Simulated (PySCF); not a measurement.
Run report: C6H5O2 (charge −1), NMR shielding calculation

The run: NMR shielding calculation of C6H5O2, charge −1. Method and program: GIAO PBE0/pcSseg-1 NMR shielding, non-relativistic, gas phase (PySCF 2.14.0).

The geometry comes from this level: GFN2-xTB. It belongs to a series of runs on one base structure; here: PBE0/pcSseg-1; guess huckel. Figures and captions count atoms from 1; the log counts them from 0 in places.

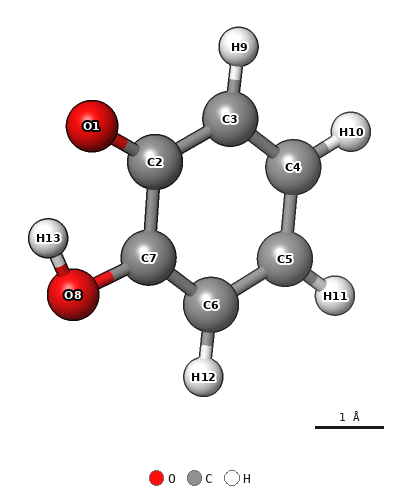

**Figure 1.** The structure as given in the input (ball-and-stick view, seen at a tilt; atoms are numbered from 1 in the order of the input).

### Input
```
{"job": {"kind": "nmr", "xc": "PBE0", "basis": "pcSseg-1", "pop": true, "scf": {"guess": "huckel"}}, "charge": -1, "multiplicity": 1}
O      1.568990     1.879928     0.466530
C      0.651231     1.007888     0.283089
C     -0.718370     1.133752     0.570589
C     -1.596408     0.092534     0.312819
C     -1.165917    -1.100387    -0.232769
C      0.189752    -1.271780    -0.535960
C      1.061922    -0.250707    -0.284227
O      2.415339    -0.292820    -0.535698
H     -1.083275     2.060728     0.999090
H     -2.650662     0.221271     0.547007
H     -1.867571    -1.903817    -0.428413
H      0.545830    -2.201888    -0.965499
H      2.644750     0.625783    -0.214286
```

The first line tells a small driver script what to run in PySCF; the rest is the geometry in Å.

Hardware: 1 CPU thread, shared host.

Command:
```bash
OMP_NUM_THREADS=1 python <driver script> task.json out
```

### What the program printed
```
final grid: 116528 points
cycle   1  E = -372.2677430315  dE =  6.401e+00  |g| = 5.625e+00  |ddm| = 7.747e+00
cycle   2  E = -305.7607697880  dE =  6.651e+01  |g| = 1.455e+01  |ddm| = 1.268e+02
cycle   3  E = -378.5295912212  dE = -7.277e+01  |g| = 4.034e+00  |ddm| = 1.301e+02
cycle   4  E = -380.3993709944  dE = -1.870e+00  |g| = 1.983e+00  |ddm| = 4.026e+00
cycle   5  E = -381.2146772503  dE = -8.153e-01  |g| = 1.293e+00  |ddm| = 3.675e+00
cycle   6  E = -381.6424323391  dE = -4.278e-01  |g| = 3.205e-01  |ddm| = 1.623e+00
cycle   7  E = -381.6619412129  dE = -1.951e-02  |g| = 1.666e-01  |ddm| = 4.080e-01
cycle   8  E = -381.6682169648  dE = -6.276e-03  |g| = 3.289e-02  |ddm| = 1.738e-01
cycle   9  E = -381.6684280970  dE = -2.111e-04  |g| = 1.617e-02  |ddm| = 4.749e-02
cycle  10  E = -381.6684989894  dE = -7.089e-05  |g| = 3.725e-03  |ddm| = 1.980e-02
cycle  11  E = -381.6685022331  dE = -3.244e-06  |g| = 1.136e-03  |ddm| = 5.573e-03
cycle  12  E = -381.6685024863  dE = -2.533e-07  |g| = 4.390e-04  |ddm| = 1.603e-03
cycle  13  E = -381.6685025234  dE = -3.706e-08  |g| = 1.505e-04  |ddm| = 4.630e-04
cycle  14  E = -381.6685025276  dE = -4.183e-09  |g| = 3.863e-05  |ddm| = 1.417e-04
cycle  15  E = -381.6685025279  dE = -3.802e-10  |g| = 1.158e-05  |ddm| = 4.858e-05
converged SCF energy = -381.6685025279

GIAO shielding tensors (ppm)
atom      isotropic    diamagn.    paramagn.     s11        s22        s33       span
  0 O       83.161     402.326    -319.166   -114.504      0.046    363.940    478.444
  1 C       17.729     245.683    -227.954    -49.075    -15.775    118.037    167.112
  2 C       75.633     254.430    -178.797     -0.995     76.719    151.175    152.170
  3 C       65.599     253.158    -187.560    -42.172     73.203    165.765    207.937
  4 C       85.853     252.993    -167.140     -5.015     94.398    168.176    173.191
  5 C       80.035     251.913    -171.878     -2.177     78.235    164.047    166.224
  6 C       28.873     255.702    -226.829    -44.794      7.279    124.132    168.926
  7 O      233.914     394.716    -160.802    172.894    222.133    306.713    133.819
  8 H       25.743      31.826      -6.083     22.882     26.204     28.141      5.259
  9 H       25.501      31.400      -5.899     22.336     26.449     27.718      5.382
 10 H       26.368      31.733      -5.365     23.026     27.616     28.462      5.436
 11 H       25.434      30.935      -5.502     21.893     26.094     28.314      6.421
 12 H       22.467      32.835     -10.368     10.178     21.410     35.814     25.636
```

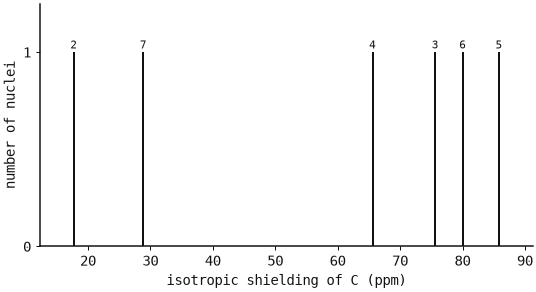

**Figure 2.** Isotropic shieldings of the carbon nuclei in this fixed geometry, labelled by atom number; shielding grows to the right, so chemical shift grows to the left. The least shielded is C2 (17.7 ppm), the most shielded C5 (85.9 ppm).

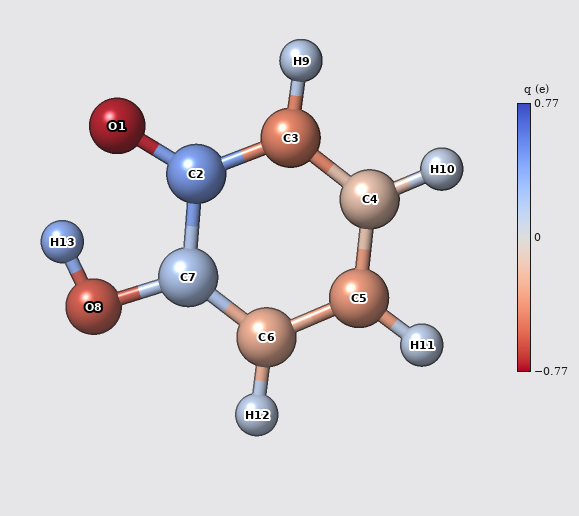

**Figure 3.** ESP-fitted charges, as the colour of each atom (ball-and-stick view, seen on its broad side; atoms are numbered from 1 in the order of the input). By element: O −0.73 to −0.61, C −0.44 to +0.44 and H +0.11 to +0.39 e.

### Results in brief

| quantity | value |
| --- | --- |
| outcome | converged |
| total energy | −381.668503 hartree |
| HOMO | −0.32 eV |
| LUMO | 5.08 eV |
| isotropic shielding, O | 83.2 to 233.9 ppm |
| isotropic shielding, C | 17.7 to 85.9 ppm |
| isotropic shielding, H | 22.5 to 26.4 ppm |
| wall time | 33 s |
| peak memory | 0.72 GiB |

### Remarks

Settings chosen away from the usual ones: PBE0/pcSseg-1; guess huckel.

Hardware: one thread of Arm Neoverse N1. The machine was shared with other jobs.
